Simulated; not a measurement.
```yaml
atoms:
  - { symbol: C, position_ang: [0.6285, 1.3558, 0.4709] }
  - { symbol: C, position_ang: [0.4453, -0.0355, 0.3581] }
  - { symbol: C, position_ang: [-0.0890, -0.6904, -0.7564] }
  - { symbol: C, position_ang: [-0.8323, 0.0886, -1.8116] }
  - { symbol: Li, position_ang: [1.4224, 0.5653, -1.3105] }
  - { symbol: H, position_ang: [1.1072, 1.7651, 1.3631] }
  - { symbol: H, position_ang: [-0.0589, 2.0396, -0.0425] }
  - { symbol: H, position_ang: [0.9246, -0.6710, 1.1153] }
  - { symbol: H, position_ang: [-0.1735, -1.7785, -0.7614] }
  - { symbol: H, position_ang: [-1.1781, -0.5559, -2.6326] }
  - { symbol: H, position_ang: [-0.2302, 0.9087, -2.3001] }
  - { symbol: H, position_ang: [-1.7061, 0.6447, -1.4168] }
```

Geometry: B3LYP-D3(BJ)/def2-SVP.

Computed with isolated molecule in a Gaussian basis; Kohn-Sham density functional theory, functional PBE0.

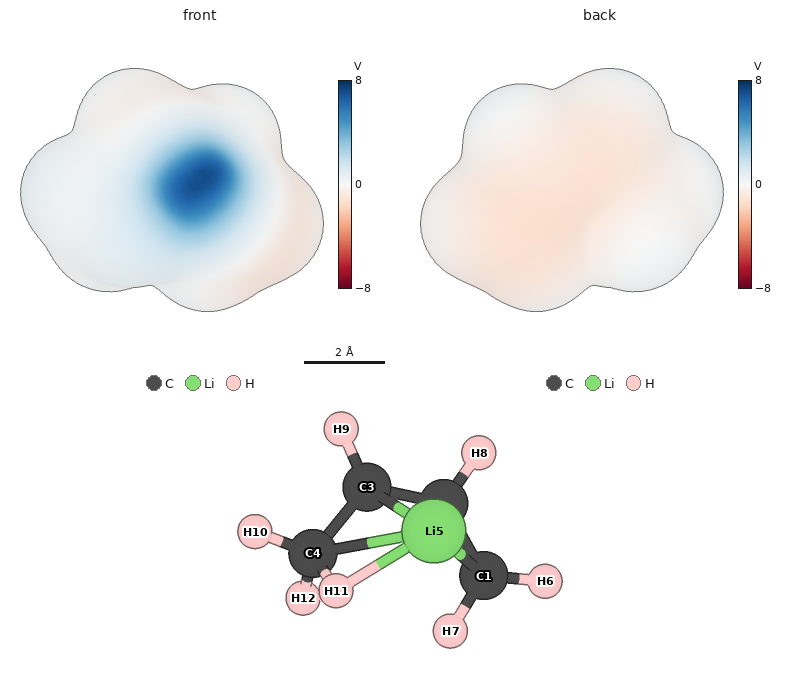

C$_{4}$H$_{7}$Li. The electrostatic potential painted on the density surface at 0.001 e/bohr³, seen from the front and from behind; red is negative and blue positive. The bare structure is drawn below in the same view.

### Where is the surface potential most negative and most positive?

The most negative region (about −1.3 V) lies over C1 and C2, the most positive (about +6.8 V) over Li5.

### How polar is the molecule by this calculation?

Its dipole moment is 3.48 D.

The run behind this (12 atoms in its input) took 7.2 s on 2 threads of Arm Neoverse V2. Command: `dft run input.yaml --threads 2 --pin off --max-ram 4350MiB --events-out events.jsonl --progress --plain --runs-dir runs`. The host was shared, so the time is rough. The program was a development build.
